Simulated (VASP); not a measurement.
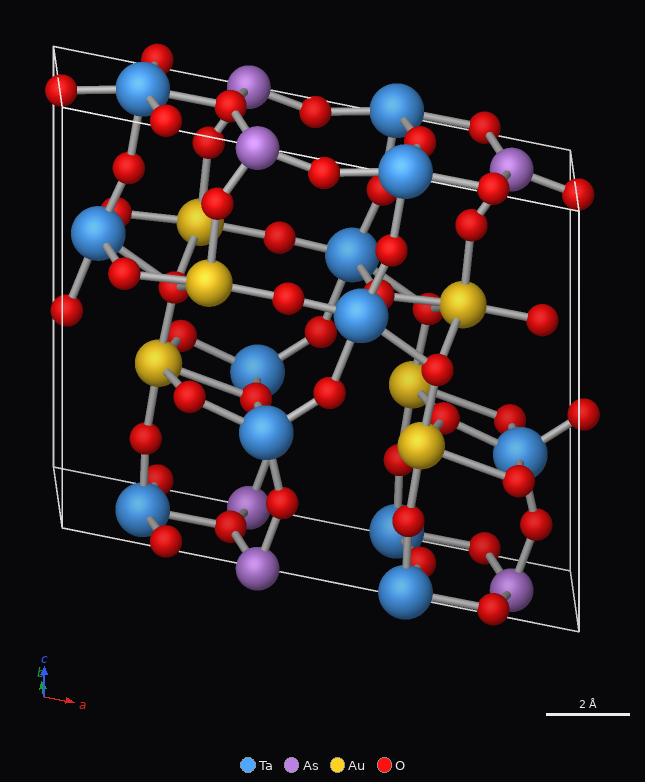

**Figure 1.** The structure as given in the input (ball-and-stick view of the cell 2 times as large as that of the calculation, set on its symmetry axes, seen at an oblique angle). An atom can appear more than once, as a periodic image.

## Geometry relaxation, with input and output: Ta₃Au₂AsO₁₃ (part 1 of 4)

- system: Ta₃Au₂AsO₁₃ (Cm, 19 atoms in the cell)
- method: Kohn-Sham DFT of a periodic cell, SCAN, VASP PAW PBE potentials, recommended (VASP 6.6.1)

The structure was built on a prototype by a generator; it need not be a known phase. The run did not end well. It belongs to a series of runs on one base structure; here: xc = SCAN.

**INCAR**
```
SYSTEM = Ta3AsAu2O13
PREC = Accurate
ENCUT = 600
EDIFF = 1E-6
ISMEAR = -1
SIGMA = 0.05
LREAL = .FALSE.
LASPH = .TRUE.
NELM = 100
ALGO = Normal
ISIF = 3
LWAVE = .FALSE.
LCHARG = .FALSE.
METAGGA = SCAN
LMIXTAU = .TRUE.
IBRION = 2
NSW = 40
EDIFFG = -0.005
KPAR = 4
```

**KPOINTS**
```
regular mesh
0
G
  7 7 3
  0 0 0
```

**POSCAR**
```
Ta3AsAu2O13
1.0
    6.4303000000     -1.9433300000     -0.0048300000
    6.4303000000      1.9433300000     -0.0048300000
   -2.5478500000      0.0000000000     10.6861700000
Ta As Au O
3 1 2 13
Direct
    0.4217400000      0.4217400000      0.3528900000
    0.6051400000      0.6051400000      0.6761600000
    0.3357500000      0.3357500000      0.9886500000
    0.6219900000      0.6219900000      0.0034700000
    0.7160800000      0.7160800000      0.3478000000
    0.3052300000      0.3052300000      0.6326300000
    0.6996700000      0.6996700000      0.1547900000
    0.5626600000      0.5626600000      0.3467300000
    0.2737700000      0.2737700000      0.4449200000
    0.3299400000      0.3299400000      0.8177700000
    0.4826300000      0.4826300000      0.5512600000
    0.7535100000      0.7535100000      0.6274500000
    0.3627800000      0.3627800000      0.1828900000
    0.8796900000      0.8796900000      0.3659400000
    0.5742700000      0.5742700000      0.8356800000
    0.1167100000      0.1167100000      0.6706800000
    0.4932500000      0.4932500000      0.0307800000
    0.1660100000      0.1660100000      0.9871700000
    0.7991800000      0.7991800000      0.9823400000
```

Launch command:
```bash
cat potpaw_PBE.64/Ta_pv/POTCAR potpaw_PBE.64/As/POTCAR potpaw_PBE.64/Au/POTCAR potpaw_PBE.64/O/POTCAR > POTCAR
mpirun -np 4 vasp_std > vasp.out
```

**OSZICAR**
```
N       E                     dE             d eps       ncg     rms          rms(c)
DAV:   1     0.937045710283E+03    0.93705E+03   -0.83122E+04  7320   0.187E+03
DAV:   2    -0.430194288162E+03   -0.13672E+04   -0.13198E+04  8156   0.456E+02
DAV:   3    -0.553020656167E+03   -0.12283E+03   -0.12144E+03  8534   0.136E+02
DAV:   4    -0.555972282799E+03   -0.29516E+01   -0.29302E+01  8520   0.210E+01
DAV:   5    -0.556061161422E+03   -0.88879E-01   -0.88682E-01  8736   0.320E+00    0.702E+01
DAV:   6    -0.497687398086E+03    0.58374E+02   -0.19765E+02  8726   0.616E+01    0.450E+01
DAV:   7    -0.479151709369E+03    0.18536E+02   -0.33426E+01  8360   0.300E+01    0.196E+01
DAV:   8    -0.476768850113E+03    0.23829E+01   -0.11065E+01  9240   0.153E+01    0.956E+00
DAV:   9    -0.471433924625E+03    0.53349E+01   -0.38308E+00  8736   0.104E+01    0.345E+00
DAV:  10    -0.471429931700E+03    0.39929E-02   -0.94655E-01  8144   0.478E+00    0.178E+00
DAV:  11    -0.471396591558E+03    0.33340E-01   -0.29014E-01  7944   0.320E+00    0.798E-01
DAV:  12    -0.471717748259E+03   -0.32116E+00   -0.16736E-01  7576   0.265E+00    0.341E-01
DAV:  13    -0.471725903847E+03   -0.81556E-02   -0.22700E-02  8328   0.892E-01    0.224E-01
DAV:  14    -0.471727090687E+03   -0.11868E-02   -0.66170E-03  7888   0.526E-01    0.135E-01
DAV:  15    -0.471727822495E+03   -0.73181E-03   -0.13648E-03  8040   0.248E-01    0.674E-02
DAV:  16    -0.471727925796E+03   -0.10330E-03   -0.31585E-04  8152   0.106E-01    0.209E-02
DAV:  17    -0.471727958028E+03   -0.32232E-04   -0.12101E-04  8112   0.666E-02    0.103E-02
DAV:  18    -0.471727957624E+03    0.40378E-06   -0.68880E-05  7816   0.531E-02    0.688E-03
DAV:  19    -0.471727958337E+03   -0.71277E-06   -0.15592E-05  8024   0.264E-02    0.396E-03
DAV:  20    -0.471727958503E+03   -0.16682E-06   -0.26978E-06  6672   0.103E-02
   1 F= -.47172796E+03 E0= -.47172100E+03  d E =-.471728E+03
       N       E                     dE             d eps       ncg     rms          rms(c)
DAV:   1    -0.477462811805E+03   -0.57349E+01   -0.17944E+02  7308   0.699E+01    0.228E+01
DAV:   2    -0.472035718415E+03    0.54271E+01   -0.16391E+01  7994   0.181E+01    0.118E+01
DAV:   3    -0.470858450707E+03    0.11773E+01   -0.30040E+00  7788   0.870E+00    0.498E+00
DAV:   4    -0.470829894136E+03    0.28557E-01   -0.87751E-01  7666   0.653E+00    0.173E+00
DAV:   5    -0.471219558990E+03   -0.38966E+00   -0.66501E-01  7246   0.546E+00    0.105E+00
DAV:   6    -0.471277920955E+03   -0.58362E-01   -0.15820E-01  7342   0.293E+00    0.372E-01
DAV:   7    -0.471284681607E+03   -0.67607E-02   -0.12967E-02  8424   0.677E-01    0.206E-01
DAV:   8    -0.471286010024E+03   -0.13284E-02   -0.22104E-03  8028   0.299E-01    0.107E-01
DAV:   9    -0.471286249395E+03   -0.23937E-03   -0.75408E-04  8534   0.163E-01    0.585E-02
DAV:  10    -0.471286313850E+03   -0.64455E-04   -0.29809E-04  7734   0.114E-01    0.191E-02
DAV:  11    -0.471286336480E+03   -0.22629E-04   -0.63464E-05  7856   0.523E-02    0.107E-02
DAV:  12    -0.471286330367E+03    0.61126E-05   -0.26195E-05  7822   0.360E-02    0.584E-03
DAV:  13    -0.471286332247E+03   -0.18802E-05   -0.14890E-05  7632   0.279E-02    0.407E-03
DAV:  14    -0.471286331380E+03    0.86747E-06   -0.48020E-06  7500   0.160E-02
   2 F= -.47128633E+03 E0= -.47128288E+03  d E =0.441627E+00
       N       E                     dE             d eps       ncg     rms          rms(c)
DAV:   1    -0.474121924145E+03   -0.28356E+01   -0.73724E+01  7576   0.453E+01    0.144E+01
DAV:   2    -0.472206206334E+03    0.19157E+01   -0.65442E+00  7734   0.115E+01    0.805E+00
DAV:   3    -0.471754735683E+03    0.45147E+00   -0.83543E-01  7806   0.444E+00    0.347E+00
DAV:   4    -0.471886310243E+03   -0.13157E+00   -0.37740E-01  8230   0.361E+00    0.195E+00
DAV:   5    -0.471914729749E+03   -0.28420E-01   -0.93894E-02  7500   0.184E+00    0.824E-01
DAV:   6    -0.471920088064E+03   -0.53583E-02   -0.13842E-02  8508   0.641E-01    0.372E-01
DAV:   7    -0.471924797344E+03   -0.47093E-02   -0.85251E-03  7422   0.622E-01    0.144E-01
DAV:   8    -0.471924887186E+03   -0.89842E-04   -0.23720E-03  8032   0.347E-01    0.667E-02
DAV:   9    -0.471925052645E+03   -0.16546E-03   -0.72443E-04  7722   0.180E-01    0.413E-02
DAV:  10    -0.471925034005E+03    0.18640E-04   -0.89025E-05  8576   0.543E-02    0.181E-02
DAV:  11    -0.471925072711E+03   -0.38706E-04   -0.41887E-05  7676   0.434E-02    0.771E-03
DAV:  12    -0.471925078541E+03   -0.58302E-05   -0.11269E-05  8040   0.209E-02    0.387E-03
DAV:  13    -0.471925079773E+03   -0.12321E-05   -0.46456E-06  7400   0.148E-02    0.183E-03
DAV:  14    -0.471925080176E+03   -0.40343E-06   -0.16155E-06  4894   0.881E-03
   3 F= -.47192508E+03 E0= -.47191944E+03  d E =-.197122E+00
       N       E                     dE             d eps       ncg     rms          rms(c)
DAV:   1    -0.471995012787E+03   -0.69933E-01   -0.17340E+01  7216   0.188E+01    0.284E+00
DAV:   2    -0.471912092411E+03    0.82920E-01   -0.88077E-01  7612   0.419E+00    0.167E+00
DAV:   3    -0.471914603096E+03   -0.25107E-02   -0.94817E-02  8584   0.179E+00    0.103E+00
DAV:   4    -0.471923430685E+03   -0.88276E-02   -0.38165E-02  8248   0.127E+00    0.449E-01
DAV:   5    -0.471926189613E+03   -0.27589E-02   -0.15326E-02  8152   0.819E-01    0.185E-01
DAV:   6    -0.471926443050E+03   -0.25344E-03   -0.33353E-03  8032   0.386E-01    0.670E-02
DAV:   7    -0.471926696501E+03   -0.25345E-03   -0.11083E-03  7984   0.225E-01    0.486E-02
DAV:   8    -0.471926630955E+03    0.65546E-04   -0.64402E-04  7800   0.180E-01    0.259E-02
DAV:   9    -0.471926626286E+03    0.46683E-05   -0.13882E-04  8000   0.810E-02    0.134E-02
DAV:  10    -0.471926627104E+03   -0.81811E-06   -0.11497E-05  8672   0.188E-02    0.651E-03
DAV:  11    -0.471926629749E+03   -0.26447E-05   -0.60119E-06  7984   0.158E-02    0.412E-03
DAV:  12    -0.471926630424E+03   -0.67447E-06   -0.17975E-06  5088   0.797E-03
   4 F= -.47192663E+03 E0= -.47192199E+03  d E =-.155025E-02
       N       E                     dE             d eps       ncg     rms          rms(c)
DAV:   1    -0.471957451758E+03   -0.30822E-01   -0.41895E+00  7216   0.923E+00    0.138E+00
DAV:   2    -0.471948864751E+03    0.85870E-02   -0.20953E-01  7636   0.204E+00    0.832E-01
DAV:   3    -0.471943678671E+03    0.51861E-02   -0.22560E-02  8552   0.829E-01    0.508E-01
DAV:   4    -0.471944711929E+03   -0.10333E-02   -0.85560E-03  8408   0.572E-01    0.240E-01
DAV:   5    -0.471944630944E+03    0.80985E-04   -0.28621E-03  8408   0.335E-01    0.956E-02
DAV:   6    -0.471944707800E+03   -0.76856E-04   -0.64491E-04  8120   0.158E-01    0.343E-02
DAV:   7    -0.471944755491E+03   -0.47691E-04   -0.20628E-04  8016   0.923E-02    0.251E-02
DAV:   8    -0.471944744647E+03    0.10844E-04   -0.95667E-05  7952   0.674E-02    0.129E-02
DAV:   9    -0.471944752167E+03   -0.75203E-05   -0.22164E-05  7936   0.320E-02    0.711E-03
DAV:  10    -0.471944751997E+03    0.17001E-06   -0.21895E-06  5928   0.890E-03
   5 F= -.47194475E+03 E0= -.47193962E+03  d E =-.196718E-01
       N       E                     dE             d eps       ncg     rms          rms(c)
DAV:   1    -0.471952610141E+03   -0.78580E-02   -0.26668E+00  7216   0.708E+00    0.711E-01
DAV:   2    -0.471952134475E+03    0.47567E-03   -0.10948E-01  7302   0.145E+00    0.418E-01
DAV:   3    -0.471951736175E+03    0.39830E-03   -0.80996E-03  8480   0.552E-01    0.251E-01
DAV:   4    -0.471952446289E+03   -0.71011E-03   -0.39195E-03  7824   0.395E-01    0.115E-01
DAV:   5    -0.471952331690E+03    0.11460E-03   -0.12424E-03  8016   0.237E-01    0.517E-02
DAV:   6    -0.471952378400E+03   -0.46710E-04   -0.31030E-04  7838   0.110E-01    0.257E-02
DAV:   7    -0.471952414819E+03   -0.36419E-04   -0.16370E-04  7572   0.910E-02    0.141E-02
DAV:   8    -0.471952414668E+03    0.15106E-06   -0.16081E-04  7406   0.902E-02    0.835E-03
DAV:   9    -0.471952411384E+03    0.32845E-05   -0.35861E-05  7916   0.414E-02    0.448E-03
DAV:  10    -0.471952410716E+03    0.66734E-06   -0.18180E-06  5814   0.765E-03
   6 F= -.47195241E+03 E0= -.47194752E+03  d E =-.765872E-02
       N       E                     dE             d eps       ncg     rms          rms(c)
DAV:   1    -0.471952524285E+03   -0.11290E-03   -0.42154E-02  7216   0.890E-01    0.894E-02
DAV:   2    -0.471952524165E+03    0.11967E-06   -0.17144E-03  7356   0.180E-01    0.531E-02
DAV:   3    -0.471952518152E+03    0.60134E-05   -0.12782E-04  8480   0.692E-02    0.313E-02
DAV:   4    -0.471952537282E+03   -0.19131E-04   -0.65353E-05  7808   0.513E-02    0.146E-02
DAV:   5    -0.471952539279E+03   -0.19967E-05   -0.21216E-05  7990   0.314E-02    0.645E-03
DAV:   6    -0.471952541642E+03   -0.23631E-05   -0.52356E-06  7478   0.146E-02    0.321E-03
DAV:   7    -0.471952542796E+03   -0.11536E-05   -0.33429E-06  6800   0.130E-02    0.174E-03
DAV:   8    -0.471952542859E+03   -0.62966E-07   -0.30286E-06  6598   0.122E-02
   7 F= -.47195254E+03 E0= -.47194768E+03  d E =-.779086E-02
       N       E                     dE             d eps       ncg     rms          rms(c)
DAV:   1    -0.471954194379E+03   -0.16516E-02   -0.21096E+00  7216   0.607E+00    0.463E-01
DAV:   2    -0.471958011215E+03   -0.38168E-02   -0.81934E-02  7276   0.125E+00    0.247E-01
DAV:   3    -0.471958086259E+03   -0.75044E-04   -0.47833E-03  8432   0.426E-01    0.162E-01
DAV:   4    -0.471958235296E+03   -0.14904E-03   -0.18479E-03  7896   0.269E-01    0.583E-02
DAV:   5    -0.471958111640E+03    0.12366E-03   -0.62904E-04  7686   0.172E-01    0.281E-02
DAV:   6    -0.471958116628E+03   -0.49878E-05   -0.18263E-04  7592   0.904E-02    0.198E-02
DAV:   7    -0.471958137825E+03   -0.21197E-04   -0.86107E-05  7534   0.610E-02    0.129E-02
DAV:   8    -0.471958125933E+03    0.11892E-04   -0.67023E-05  7396   0.596E-02    0.774E-03
DAV:   9    -0.471958126439E+03   -0.50530E-06   -0.25878E-05  7758   0.330E-02    0.278E-03
DAV:  10    -0.471958125260E+03    0.11789E-05   -0.12652E-06  5630   0.640E-03    0.166E-03
DAV:  11    -0.471958125228E+03    0.31961E-07   -0.38984E-07  4256   0.345E-03
   8 F= -.47195813E+03 E0= -.47195351E+03  d E =-.558237E-02
       N       E                     dE             d eps       ncg     rms          rms(c)
DAV:   1    -0.471956478341E+03    0.16469E-02   -0.13572E+00  7216   0.488E+00    0.371E-01
DAV:   2    -0.471958913213E+03   -0.24349E-02   -0.52756E-02  7298   0.100E+00    0.198E-01
DAV:   3    -0.471958952004E+03   -0.38791E-04   -0.30846E-03  8416   0.342E-01    0.130E-01
DAV:   4    -0.471959043653E+03   -0.91649E-04   -0.12399E-03  7878   0.221E-01    0.461E-02
DAV:   5    -0.471958960681E+03    0.82972E-04   -0.43921E-04  7640   0.144E-01    0.228E-02
DAV:   6    -0.471958962425E+03   -0.17438E-05   -0.12470E-04  7542   0.748E-02    0.159E-02
DAV:   7    -0.471958976451E+03   -0.14026E-04   -0.58653E-05  7528   0.506E-02    0.104E-02
DAV:   8    -0.471958968214E+03    0.82377E-05   -0.45878E-05  7398   0.491E-02    0.608E-03
DAV:   9    -0.471958968276E+03   -0.62026E-07   -0.18042E-05  7820   0.276E-02    0.222E-03
```

**Parts of OUTCAR**
```
SYSTEM = Ta3AsAu2O13
   PREC = Accurate
   ENCUT = 600
   EDIFF = 1E-6
   ISMEAR = -1
   LREAL = .FALSE.
   LASPH = .TRUE.
   NELM = 100
   ISIF = 3
   METAGGA = SCAN
   IBRION = 2
   NSW = 40
   EDIFFG = -0.005

 ion  position               nearest neighbor table
   1  0.422  0.422  0.353-   8 1.83  13 1.84  14 2.03  14 2.03  11 2.14   9 2.35   5 3.27   5 3.27

   2  0.605  0.605  0.676-  11 1.83  15 1.88  16 1.95  16 1.95  12 2.10   6 3.35   6 3.35
   3  0.336  0.336  0.989-  10 1.86  17 1.97  19 2.00  19 2.00  13 2.08  18 2.18
   4  0.622  0.622  0.003-   7 1.73  17 1.75  15 1.80  18 2.04  18 2.04  19 2.34
   5  0.716  0.716  0.348-   8 1.97  14 2.07   7 2.08   9 2.26   9 2.26   1 3.27   1 3.27
   6  0.305  0.305  0.633-  10 1.98   9 2.01  12 2.05  12 2.05  16 2.55  11 2.64   2 3.35   2 3.35

   7  0.700  0.700  0.155-   4 1.73   5 2.08
   8  0.563  0.563  0.347-   1 1.83   5 1.97
   9  0.274  0.274  0.445-   6 2.01   5 2.26   5 2.26   1 2.35
  10  0.330  0.330  0.818-   3 1.86   6 1.98
  11  0.483  0.483  0.551-   2 1.83   1 2.14   6 2.64
  12  0.754  0.754  0.627-   6 2.05   6 2.05   2 2.10
  13  0.363  0.363  0.183-   1 1.84   3 2.08
  14  0.880  0.880  0.366-   1 2.03   1 2.03   5 2.07
  15  0.574  0.574  0.836-   4 1.80   2 1.88
  16  0.117  0.117  0.671-   2 1.95   2 1.95   6 2.55
  17  0.493  0.493  0.031-   4 1.75   3 1.97
  18  0.166  0.166  0.987-   4 2.04   4 2.04   3 2.18
  19  0.799  0.799  0.982-   3 2.00   3 2.00   4 2.34

  LATTYP: Found a base centered monoclinic cell.
 ALAT       =    12.8606036280
 B/A-ratio  =     0.3022144304
 C/A-ratio  =     0.8542139856
 COS(beta)  =    -0.2326546561

  Lattice vectors:

 A1 = (   6.4303000000,  -1.9433300000,  -0.0048300000)
 A2 = (   6.4303000000,   1.9433300000,  -0.0048300000)
 A3 = (  -2.5478500000,   0.0000000000,  10.6861700000)

Analysis of symmetry for initial positions (statically):
=====================================================================
 Subroutine PRICEL returns:
 Original cell was already a primitive cell.

 Routine SETGRP: Setting up the symmetry group for a
 base centered monoclinic supercell.

 Subroutine GETGRP returns: Found  2 space group operations
 (whereof  2 operations were pure point group operations)
 out of a pool of  4 trial point group operations.

The static configuration has the point symmetry C_1h.

Analysis of symmetry for dynamics (positions and initial velocities):
=====================================================================
 Subroutine PRICEL returns:
 Original cell was already a primitive cell.

 Routine SETGRP: Setting up the symmetry group for a
 base centered monoclinic supercell.

 Subroutine GETGRP returns: Found  2 space group operations
 (whereof  2 operations were pure point group operations)
 out of a pool of  4 trial point group operations.

The dynamic configuration has the point symmetry C_1h.

 Subroutine INISYM returns: Found  2 space group operations
 (whereof  2 operations are pure point group operations),
 and found     1 'primitive' translations

----------------------------------------------------------------------------------------

                                     Primitive cell

  volume of cell :     267.0251

  direct lattice vectors                    reciprocal lattice vectors
     6.430300000 -1.943330000 -0.004830000     0.077770798 -0.257290321  0.018542502
     6.430300000  1.943330000 -0.004830000     0.077770798  0.257290321  0.018542502
    -2.547850000  0.000000000 10.686170000     0.000070303  0.000000000  0.093595659

  length of vectors
     6.717537712  6.717537712 10.985707483     0.269426114  0.269426114  0.093595685

  position of ions in fractional coordinates (direct lattice)
     0.421740000  0.421740000  0.352890000
     0.605140000  0.605140000  0.676160000
     0.335750000  0.335750000  0.988650000
     0.621990000  0.621990000  0.003470000
     0.716080000  0.716080000  0.347800000
     0.305230000  0.305230000  0.632630000
     0.699670000  0.699670000  0.154790000
     0.562660000  0.562660000  0.346730000
     0.273770000  0.273770000  0.444920000
     0.329940000  0.329940000  0.817770000
     0.482630000  0.482630000  0.551260000
     0.753510000  0.753510000  0.627450000
     0.362780000  0.362780000  0.182890000
     0.879690000  0.879690000  0.365940000
     0.574270000  0.574270000  0.835680000
     0.116710000  0.116710000  0.670680000
     0.493250000  0.493250000  0.030780000
     0.166010000  0.166010000  0.987170000
     0.799180000  0.799180000  0.982340000
```

Time and hardware: the SCAN cell relaxation behind this (19 atoms in its input) was stopped at its time limit after 3.4 h of wall time on 4 MPI ranks of Intel Xeon Platinum 8375C (Ice Lake). The host was shared with other jobs, which can slow a run.
